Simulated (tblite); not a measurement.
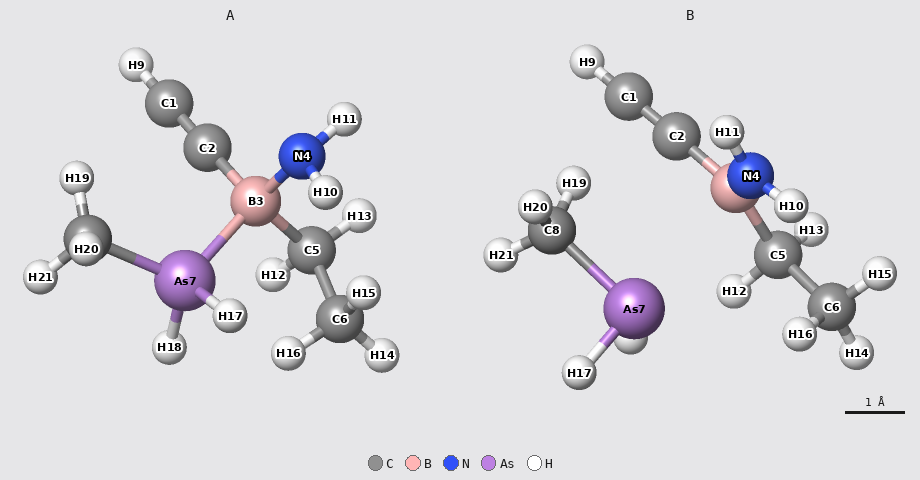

Two geometries of C₅H₁₃AsBN, drawn at one scale. One is the start of a relaxation, the other its converged end. Style: ball-and-stick. Shown from a free direction.

Theory: GFN2-xTB geometry optimisation, gas phase (tblite 0.8.0). 

Q: Which of the two is the end point?

A: Structure B is the relaxed one. Over 202 geometry steps the energy falls by 225.0 kJ/mol. The atom that moves furthest after the best rigid fit is H17 (2.15 Å). Largest moves by element: H 2.15 Å, As 1.11 Å, C 0.62 Å, B 0.56 Å, N 0.39 Å. Near-neighbour distances that change, for instance: B3–As7 2.031 → 3.518 Å, C2–As7 2.932 → 4.231 Å, C6–As7 2.944 → 4.068 Å, C5–As7 2.922 → 4.036 Å. Bonds break: B3–As7 (2.03 → 3.52 Å). Bond angles that change, for instance: H17–As7–H18 108.1° → 89.1°, C8–As7–H18 110.9° → 94.7°, C2–B3–C5 105.6° → 119.6°.

Time and hardware: the GFN2-xTB geometry optimisation behind this (21 atoms in its input) took 1.7 s (wall time) on one thread of Arm Neoverse V1, with a peak memory of 0.19 GiB. The host was shared, so the time is rough.
